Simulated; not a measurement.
# HfS2 (1T monolayer): the gap up the ladder of methods

Wanted: a ladder of band gaps for HfS2 (1T monolayer), from density functionals to G0W0.

Main program and level: unnamed code; density functionals, hybrids and G0W0, plane waves, PAW.

### 1. The starting structure

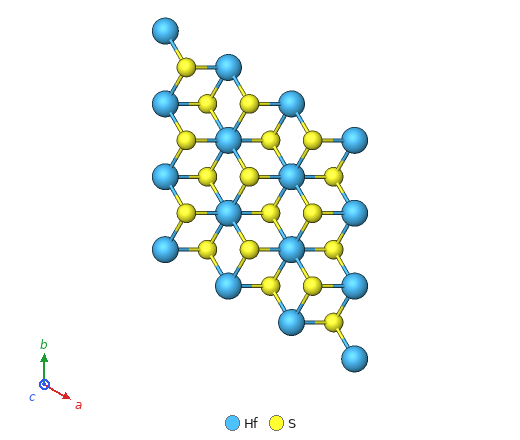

The starting structure, seen from above (hafnium blue, sulfur yellow). 3×3×1 cells are drawn. Some periodic images of atoms are drawn too.

The cell holds 3 atoms: 1 Hf and 2 S. Its edges and angles: a = 3.656 Å, b = 3.656 Å, c = 29.000 Å, α = 90.0°, β = 90.0°, γ = 120.0°. Vacuum lies along c.

As a file:

```cif
data_structure
_symmetry_space_group_name_H-M 'P 1'
_symmetry_Int_Tables_number 1
_cell_length_a 3.6556
_cell_length_b 3.6556
_cell_length_c 29.0000
_cell_angle_alpha 90.000
_cell_angle_beta 90.000
_cell_angle_gamma 120.000
_cell_volume 335.63
loop_
_atom_site_label
_atom_site_type_symbol
_atom_site_fract_x
_atom_site_fract_y
_atom_site_fract_z
_atom_site_occupancy
Hf1 Hf 0.00000 0.00000 0.50000 1
S2 S 0.33333 0.66667 0.54980 1
S3 S 0.66667 0.33333 0.45020 1
```

The structure was relaxed with PBE. The runs that relaxed it are not among those shown. Spin-orbit coupling is left out unless a step names it. The default PAW set here is soft_2. Its files were made with PBE. The Coulomb interaction is cut off across the vacuum.

### 2. PBE on the 6×6×1 mesh

Levels along a band path and on the mesh show where this functional puts the band edges.

This step: DFT, PBE, plane waves, PAW.

The input, input.yaml:

```yaml
crystal:
  lattice:
    - [3.6556486985, 0.0, 0.0]
    - [-1.8278243492, 3.1658846402, 0.0]
    - [0.0, 0.0, 29.0]
  atoms:
    - { symbol: Hf, position: [0.0, 0.0, 0.5] }
    - { symbol: S, position: [0.3333333333, 0.6666666667, 0.549798938] }
    - { symbol: S, position: [0.6666666667, 0.3333333333, 0.450201062] }
  periodic: [true, true, false]
kpoints:
  mp_grid: { grid: [6, 6, 1] }
  band_path:
    path:
      - [0, 0, 0]
      - [0.5, 0, 0]
      - [0.3333333333333, 0.3333333333333, 0]
      - [0, 0, 0]
    npoints: 10
hamiltonian:
  xc: pbe
scf:
  occupations: { method: fermi_dirac, width: 0.02 }
  n_extra_bands: 5
output:
  eigenvalues: true
  write_density: true
  write_potential: true
  elf: true
  volumetric_format: npy
```

Started as:

```sh
> dft run input.yaml --threads 3 --pin off --max-ram 92160MiB --backend cuda --events-out ev --progress --plain --runs-dir out --devices 1 --max-vram 13GiB  # rebuilt from the run's record
```

Numbers of over 12 decimals in the logs are rounded to 6 here.

The program printed:

```text
scf.n_extra_bands = 5 over 19 filled bands (N_el = 38.0): the run solves 24 bands
GPUs: using 1 of 1 available (devices: 1).
Engine: dft, x86_64-unknown-linux-gnu
Pseudopotentials: kind: paw
Pseudopotential: Hf, paw, valence charge 26, recommended cutoff 420 eV (normal), Hf.paw
Pseudopotential: S, paw, valence charge 6, recommended cutoff 420 eV (normal), S.paw
Functional definition: PBE
  parameter kappa = 0.804
  parameter beta = 0.066725
  exchange = pbe_x(kappa = kappa, mu = beta*pi^2/3)
  correlation = pbe_c(beta = beta)
device memory: the entry about to start is reckoned to put 3.7 GiB on a device that reports 46.8 GiB free (of which the cap on the GPU budget leaves the run 13.0 GiB)
GPU FFT provider: cuFFT
GPU libraries: cuBLAS 13.8.2, cuFFT 12.4.0, cuSOLVER 12.3.4
Crystal: 3 atoms, lattice volume = 335.627 Å³
Basis set: ecut = 420 eV, 6433 PW (Γ)
Bands: 24, of which v1, the nominal top of the filled ones, is band 19 counted from 1 (18 counted from 0)
Symmetry: 12 space group operations
Space group: P-3m1 (ITA 164), of the structure as read, at distance tolerance 6.9e-5 Å
k-points: 7 of 36
Non-local potential: Hf, projectors of the file, l = 0: 3, l = 1: 2, l = 2: 2, l = 3: 3
Non-local potential: S, projectors of the file, l = 0: 2, l = 1: 2, l = 2: 2
PAW form: soft (Blöchl's): semilocal exchange-correlation on the pseudo side does not see the compensation charge
PAW one-centre angular grid: Hf, 590 points (default); XC on 64 Gauss nodes
PAW one-centre angular grid: S, 110 points (default); XC on 64 Gauss nodes
Initial density: superposition of atomic densities (neutral atoms: chi_scale 0, normalization atom), corrected by the library's trained network
Initial wavefunctions: pseudopotential atomic-orbital guess
GPU buffer pool allocated for 125000 grid points (all kernels)
GPU transforms: local potential and band sums: pruned to the plane-wave sphere, on 25×25×200
Functional: x = pbe(κ = 0.804, μ = 0.219515), c = pbe(β = 0.066725)
SCF iter   1: F=—  HF=-17530.193507 eV  |F-HF|=—  |Δ(HF+E_count)|=         —  Δρ=6.76e-4  dr2=2.13e-3  ethr=1.77e-3  ⟨swp⟩=12.7  Hψ=1203  notcnv=0
preconditioner: auto → none  [insulator: Δε(μ)=1.303 eV  Ē_g=12.167 eV  σ=0.020 eV  W_gap=1.00  n_scr=16 (ndim 8)  ℏωp=11.1 eV  f_vac=0.779  D(μ)=0.00/eV (n_scr^D=0)  ε∞_Penn≈1.8]
SCF iter   2: F=—  HF=-17530.194829 eV  |F-HF|=—  |Δ(HF+E_count)|=   1.32e-3  Δρ=4.37e-4  dr2=1.26e-3  ethr=5.61e-6  ⟨swp⟩=4.1  Hψ=610  notcnv=0  defer=7
SCF iter   3: F=—  HF=-17530.194924 eV  |F-HF|=—  |Δ(HF+E_count)|=   9.48e-5  Δρ=2.42e-4  dr2=2.89e-4  ethr=3.30e-6  ⟨swp⟩=2.4  Hψ=241  notcnv=0  defer=7
SCF iter   4: F=—  HF=-17530.195187 eV  |F-HF|=—  |Δ(HF+E_count)|=   2.63e-4  Δρ=1.16e-4  dr2=3.30e-5  ethr=7.61e-7  ⟨swp⟩=3.1  Hψ=267  notcnv=0  defer=7
SCF iter   5: F=—  HF=-17530.195440 eV  |F-HF|=—  |Δ(HF+E_count)|=   2.53e-4  Δρ=3.28e-5  dr2=4.13e-6  ethr=8.69e-8  ⟨swp⟩=3.6  Hψ=361  notcnv=0  defer=7
SCF iter   6: F=—  HF=-17530.195466 eV  |F-HF|=—  |Δ(HF+E_count)|=   2.62e-5  Δρ=7.03e-6  dr2=9.32e-8  ethr=2.63e-10  ⟨swp⟩=11.3  Hψ=1030  notcnv=0
SCF iter   7: F=-17530.195467 eV  HF=-17530.195467 eV  |F-HF|=1.46e-8  |Δ(HF+E_count)|=   7.80e-7  Δρ=1.79e-6  dr2=1.07e-8  ethr=2.45e-10  ⟨swp⟩=6.1  Hψ=581  notcnv=0
SCF 1 converged in 7 iterations: F = -17530.195467 eV  dr2 = 1.07e-8
[...]
device memory: the entry about to start is reckoned to put 2.5 GiB on a device that reports 38.2 GiB free (of which the cap on the GPU budget leaves the run 13.0 GiB)
NSCF: frozen V_eff on 31 k-points, pencils in batches of 32, up to order 108
WARN: The output density's exchange-correlation potential varies sharply where the density is thin. Do not read a vacuum level from v_tot or v_xc, or from such a field of the output density. On a cell that repeats whose density bears no net charge and no dipole along the vacuum's axis use v_es (v_loc + v_h of the components); under efield.dipole_correction with no amplitude use v_es + v_field, which holds any externa [...]
SCF converged after 7 iterations
Free energy (F): -17530.195467 eV
Harris-Foulkes:  -17530.195467 eV  (|F-HF|=1.46e-8)
Internal energy: -17530.195467 eV  (E = F + TS)
E sigma→0 (E₀):  -17530.195467 eV
Fermi energy:    -5.756208 eV
--- Per-component energies (eV) ---
  E_band       = -791.778075
  E_kinetic    = 632.967536
  E_local      = -75877.926959  (includes V_loc(G=0)·N_el)
  E_nonlocal   = -1187.031123
  E_hartree    = 37332.277370
  E_xc         = -493.534217
  E_vxc        = -440.001982  (∫ρ·V_xc dr)
  E_paw        = -8127.168430  (= ΣΔE_a)
  E_vpaw       = 1415.670732  (= ΣTr[D̂ρ^β])
  E_aug_tail   = 0.000002  (compensation charges beyond the density's cutoff)
  E_ewald      = 30190.220354
  E_smearing   = -0.000000  (= −TS)
  E_closure    = -0.000000  (closes the sum)
  Σ components = -17530.195467   (vs F -17530.195467, Δ=0.00e0)
--- Band table (eV; the first three rows and the last of 7) ---
  k-point 0: bands = [... 15 lower, -9.0126, -7.2259, -6.4099, -6.4099, -4.3422, -4.3422, -3.5891, -1.0935, ... 1 higher]
  k-point 1: bands = [... 15 lower, -8.8665, -7.8826, -6.9796, -6.8451, -4.4572, -3.5880, -3.0743, -1.5264, ... 1 higher]
  k-point 2: bands = [... 15 lower, -8.8475, -8.7324, -7.4418, -7.2303, -4.9243, -2.7063, -2.4555, -0.7303, ... 1 higher]
  k-point 6: bands = [... 15 lower, -9.7717, -8.2092, -8.2092, -8.1413, -3.6401, -2.7858, -2.7858, -0.5124, ... 1 higher]
```

Elapsed: 7.8 s, on 1 × NVIDIA H100 80GB HBM3 (shared by 6 runs) with 3 threads of AMD EPYC 7R13 (Zen 3), shared host; peak memory 0.98 GiB.

Reading the cycles: dr2 is the Hartree energy of the density residual (eV), the measure of convergence; HF is the Harris–Foulkes estimate of the energy, which meets the free energy F at convergence.

This step gave:

```yaml
filled_bands: 19
gap: 1.316 eV
valence_top_at: Γ
conduction_bottom_at: M
least_direct_gap: 2.068 eV
cell_height: 29.00 Å
thickness_between_outer_atoms: 2.888 Å
ionisation_potential_top_face: 6.410 eV
electron_affinity_top_face: 5.094 eV
```

Over mesh and path the gap is 1.316 eV, from k = Γ to k = (0.500, 0.000, 0.000). The least direct gap found is 2.068 eV, at k = Γ. The program's warnings for this run: xc potential rough in thin density.

### 3. PBE+SOC on the 9×9×1 mesh

This run has two-component orbitals with spin-orbit coupling.

This step: DFT, PBE with spin-orbit coupling, plane waves, PAW.

input.yaml, the sections that differ from step 2:

```yaml
kpoints:
  mp_grid: { grid: [9, 9, 1] }
  band_path:
    path:
      - [0, 0, 0]
      - [0.5, 0, 0]
      - [0.3333333333333, 0.3333333333333, 0]
      - [0, 0, 0]
    npoints: 10
scf:
  occupations: { method: fixed }
  n_extra_bands: 10
magnetization:
  noncollinear: true
  spin_orbit: true
output:
  eigenvalues: true
# crystal, hamiltonian: as in step 2
```

The program printed:

```text
[...]
GPUs: using 1 of 1 available (devices: 1).
[...]
non-collinear run that drives no moment, with spin-orbit: no starting moment large enough to seed its density (crystal.atoms[].spin), no starting occupations that ask for one, no magnetisation constraint and no magnetic field, so the semilocal B_xc is pinned to zero
[...]
GPU FFT provider: cuFFT
GPU libraries: cuBLAS 13.8.2, cuFFT 12.4.0, cuSOLVER 12.3.4
Crystal: 3 atoms, lattice volume = 335.627 Å³
Basis set: ecut = 420 eV, 6433 PW (Γ)
Bands: 48, of which v1, the nominal top of the filled ones, is band 38 counted from 1 (37 counted from 0)
Symmetry: 12 space group operations + 12 with time reversal
[...]
k-points: 12 of 81
Projection manifold: j_resolved (fully-relativistic pseudo-atomic orbitals)
[...]
GPU buffer pool allocated for 125000 grid points (all kernels)
[...]
NSCF: frozen V_eff on 31 k-points
SCF converged after 9 iterations
Magnetization: |M| = 0.0000 μB,  M = (+0.0000, +0.0000, +0.0000) μB
Absolute magnetization: 0.0000 μB (∫|m|)
  site 0: m = (+0.0000, +0.0000, +0.0000) μB, |m| = 0.0000 μB  (R = 1.05 Å)
  site 1: m = (+0.0000, +0.0000, +0.0000) μB, |m| = 0.0000 μB  (R = 1.05 Å)
  site 2: m = (+0.0000, +0.0000, +0.0000) μB, |m| = 0.0000 μB  (R = 1.05 Å)
Free energy (F): -17548.841287 eV
[...]
Internal energy: -17548.841287 eV  (E = F + TS)
E sigma→0 (E₀):  -17548.841287 eV
Fermi energy:    -6.345161 eV
[...]
--- Band table (eV; the first three rows and the last of 12) ---
  k-point 0: bands = [... 34 lower, -6.4798, -6.4798, -6.3452, -6.3452, -4.3618, -4.3618, -4.3273, -4.3273, ... 6 higher]
  k-point 1: bands = [... 34 lower, -6.9743, -6.9743, -6.7121, -6.7121, -4.3385, -4.3385, -3.9447, -3.9447, ... 6 higher]
  k-point 2: bands = [... 34 lower, -7.2152, -7.2152, -6.8331, -6.8331, -4.6168, -4.6168, -3.2641, -3.2641, ... 6 higher]
  k-point 11: bands = [... 34 lower, -8.2048, -8.2048, -8.1137, -8.1137, -3.6412, -3.6412, -2.8931, -2.8931, ... 6 higher]
```

Wall time 9.9 s (1 × NVIDIA H100 80GB HBM3 (shared by 6 runs) with 3 threads); peak memory 1.3 GiB.

This step gave:

```yaml
filled_bands: 38
gap: 1.258 eV
valence_top_at: Γ
conduction_bottom_at: M
least_direct_gap: 1.983 eV
cell_height: 29.00 Å
thickness_between_outer_atoms: 2.888 Å
ionisation_potential_top_face: 6.345 eV
electron_affinity_top_face: 5.087 eV
```

Over mesh and path the gap is 1.258 eV, from k = Γ to k = (0.500, 0.000, 0.000). The least direct gap found is 1.983 eV, at k = Γ. On the 9×9×1 mesh alone the same run gives 1.277 eV, so that mesh misses an edge of PBE+SOC: 1.277 − 1.258 = +0.019 eV. PBE+SOC against PBE: 1.258 − 1.316 = −0.058 eV. The runs also differ in mesh (6×6×1 and 9×9×1), so how much of this comes from spin-orbit coupling alone is not known.

### 4. HSE06 on the 6×6×1 mesh

HSE06 mixes in a quarter of exact exchange at short range.

This step: DFT, HSE06, plane waves, PAW.

input.yaml, the sections that differ from step 3:

```yaml
kpoints:
  mp_grid: { grid: [6, 6, 1] }
  band_path:
    path: [[0.0, 0.0, 0.0], [0.5, 0.0, 0.0], [0.3333333333, 0.3333333333, 0.0]]
    npoints: 1
hamiltonian:
  xc: hse06
scf:
  occupations: { method: fixed }
  n_extra_bands: 5
  convergence: { dr2_threshold: 1.0e-10 }
# crystal, output: as in step 3
# magnetization: removed
```

The program printed:

```text
[...]
GPUs: using 1 of 1 available (devices: 1).
[...]
davidson cushion auto → on  (no smearing: the cushion is to keep the highest requested band from converging to the state above it; pin scf.eigensolver.cushion to override)
[...]
GPU FFT provider: cuFFT
GPU libraries: cuBLAS 13.8.2, cuFFT 12.4.0, cuSOLVER 12.3.4
Crystal: 3 atoms, lattice volume = 335.627 Å³
Basis set: ecut = 420 eV, 6433 PW (Γ)
[...]
k-point 0: bands = [... 15 lower, -9.9384, -7.9416, -7.0652, -7.0652, -4.0302, -4.0302, -3.1886, -0.8265, ... 1 higher]
  k-point 1: bands = [... 15 lower, -9.7870, -8.6327, -7.6561, -7.5406, -4.1789, -3.2244, -2.6624, -1.1889, ... 1 higher]
  k-point 2: bands = [... 15 lower, -9.7362, -9.6425, -8.2089, -7.9704, -4.7014, -2.2251, -1.9731, -0.3472, ... 1 higher]
  k-point 6: bands = [... 15 lower, -10.7773, -9.0589, -9.0589, -9.0245, -3.2559, -2.3425, -2.3425, -0.0820, ... 1 higher]
  the weakly bound empty levels are not read free of the cell's end (exact_exchange)
[key lines of the parts left out:]
Free energy (F): -17531.880664 eV
Fermi energy:    -7.065193 eV
```

The job ended after 27 s (1 × NVIDIA H100 80GB HBM3 (shared by 6 runs) with 3 threads; peak memory 1.5 GiB; 31 s of CPU time).

Numbers from this step:

```
gap                             : 2.165 eV
valence top at                  : Γ
conduction bottom at            : M
least direct gap                : 3.035 eV
ionisation potential (top face) : 7.065 eV
electron affinity (top face)    : 4.900 eV
exact-exchange fraction         : 0.25
```

Over mesh and listed points the gap is 2.165 eV, from k = Γ to k = (0.500, 0.000, 0.000). The least direct gap found is 3.035 eV, at k = Γ. HSE06 against PBE: 2.165 − 1.316 = +0.849 eV, with the same mesh, files and cutoff, and both edges at the same k points.

### 5. PBE0 on the 6×6×1 mesh

PBE0 mixes in a quarter of exact exchange at all distances.

This step: DFT, PBE0, plane waves, PAW.

Edit input.yaml of step 4 so:

```diff
@@ -16,3 +16,3 @@
 hamiltonian:
-  xc: hse06
+  xc: pbe0
 scf:
@@ -20,3 +20,2 @@
   n_extra_bands: 5
-  convergence: { dr2_threshold: 1.0e-10 }
 output:
```

The program printed:

```text
[...]
GPUs: using 1 of 1 available (devices: 1).
[...]
GPU FFT provider: cuFFT
GPU libraries: cuBLAS 13.8.2, cuFFT 12.4.0, cuSOLVER 12.3.4
Crystal: 3 atoms, lattice volume = 335.627 Å³
Basis set: ecut = 420 eV, 6433 PW (Γ)
Bands: 24, of which v1, the nominal top of the filled ones, is band 19 counted from 1 (18 counted from 0)
Symmetry: 12 space group operations
[...]
k-points: 7 of 36
[...]
k-point 0: bands = [... 15 lower, -10.3477, -8.3248, -7.4107, -7.4107, -3.6870, -3.6870, -2.8310, -0.5385, ... 1 higher]
  k-point 1: bands = [... 15 lower, -10.1928, -9.0157, -8.0158, -7.9142, -3.8342, -2.8635, -2.2950, -0.8405, ... 1 higher]
  k-point 2: bands = [... 15 lower, -10.1443, -10.0474, -8.5803, -8.3504, -4.3610, -1.8540, -1.6007, 0.0103, ... 1 higher]
  k-point 6: bands = [... 15 lower, -11.1974, -9.4555, -9.4555, -9.4225, -2.8984, -1.9681, -1.9681, 0.2894, ... 1 higher]
  the weakly bound empty levels are not read free of the cell's end (exact_exchange)
[key lines of the parts left out:]
Free energy (F): -17529.957132 eV
Fermi energy:    -7.410712 eV
```

It took 21 s on 1 × NVIDIA H100 80GB HBM3 (shared by 6 runs) with 3 threads; peak memory 1.5 GiB; 28 s of CPU time.

This step gave:

```yaml
gap: 2.849 eV
valence_top_at: Γ
conduction_bottom_at: M
least_direct_gap: 3.724 eV
ionisation_potential_top_face: 7.411 eV
electron_affinity_top_face: 4.561 eV
exact_exchange_fraction: 0.25
```

Over mesh and listed points the gap is 2.849 eV, from k = Γ to k = (0.500, 0.000, 0.000). The least direct gap found is 3.724 eV, at k = Γ. PBE0 against HSE06: 2.849 − 2.165 = +0.684 eV, with the same mesh, files and cutoff, and both edges at the same k points.

### 6. G0W0@PBE, 6×6×1 mesh, 879 empty bands, screening to 110 eV

G0W0 replaces the xc potential by a self-energy built once from the orbitals of the start. Levels are corrected in the window of bands that the input names, at points of the mesh.

This step: G0W0 on PBE, plane waves, PAW.

Edit input.yaml of step 5 so:

```diff
@@ -12,11 +12,12 @@
   mp_grid: { grid: [6, 6, 1] }
-  band_path:
-    path: [[0.0, 0.0, 0.0], [0.5, 0.0, 0.0], [0.3333333333, 0.3333333333, 0.0]]
-    npoints: 1
 hamiltonian:
-  xc: pbe0
+  xc: pbe
 scf:
   occupations: { method: fixed }
-  n_extra_bands: 5
-output:
-  eigenvalues: true
+  convergence: { dr2_threshold: 1.0e-10 }
+gw:
+  n_empty_bands: 879
+  ecut_chi: 110.0
+  qp_bands: [v2, c2]
+  qp_kpoints: band_edges
+  screening: { model: contour_deformation }
```

The program printed:

```text
GPUs: using 1 of 1 available (devices: 1).
[...]
GPU FFT provider: cuFFT
GPU libraries: cuBLAS 13.8.2, cuFFT 12.4.0, cuSOLVER 12.3.4
Crystal: 3 atoms, lattice volume = 335.627 Å³
Basis set: ecut = 420 eV, 6433 PW (Γ)
Bands: 23, of which v1, the nominal top of the filled ones, is band 19 counted from 1 (18 counted from 0)
Symmetry: 12 space group operations
[...]
k-points: 7 of 36
[...]
1    21     -3.5880   -11.1632    -4.6769   -16.4701  0.7156    -2.9426    -2.9581  root
[...]
6    18     -8.2093   -18.3240     2.4778   -15.1210  0.6774    -8.9575    -8.9345  root
     6    19     -8.1414   -18.0896     2.5768   -14.6820  0.6983    -9.0063    -8.9721  root
     6    20     -3.6401   -10.2412    -4.8844   -15.7625  0.7242    -2.9883    -3.0033  root
     6    21     -2.7858   -10.9791    -4.9976   -16.6104  0.7000    -2.1354    -2.1521  root
[key lines of the parts left out:]
SCF converged after 9 iterations
Free energy (F): -17530.195467 eV
Fermi energy:    -6.409948 eV
```

Wall time 91 s (1 × NVIDIA H100 80GB HBM3 (shared by 6 runs) with 3 threads); peak memory 2.9 GiB.

Numbers from this step:

| Quantity | Value |
| --- | --- |
| bands summed | 898 |
| plane waves in the screening matrix | 895 |
| G0W0 gap over the corrected points | 2.573 eV |
| k of the valence top | 0, 0, 0 |
| k of the conduction bottom | 0, -0.5, 0 |
| starting gap on the mesh | 1.316 eV |
| Z at the valence top | 0.7263 |
| Z at the conduction bottom | 0.7373 |
| least direct G0W0 gap over the corrected points | 3.428 eV |

Over all 7 irreducible mesh points the G0W0 gap is 2.573 eV, from k = Γ to k = (0.000, -0.500, 0.000). The PBE gap of this run on the mesh is 1.316 eV. The two states that bound the G0W0 gap lie that far apart at the start, so the correction of the gap is 2.573 − 1.316 = +1.257 eV.

(Continued in part 2 of 2.)

[Paths, hosts, dates, memory and timing lines, banners, echoed tables and standing remarks are left out of the program output.]

[Logs are printed without paths, hosts, clocks, repeated set-up lines and the standing remarks that a program may print on its own settings, such as how far it seeks lower states.]

[Runs of the session that timed out or met a known fault of the program may be left out.]

[Cells called generated may have been cut or substituted from an entry of the Crystallography Open Database or the Materials Project.]

[Hosts, paths, dates, database ids (printed as entryN), source tags and the programs' standing remarks are cut or masked in the printed files.]
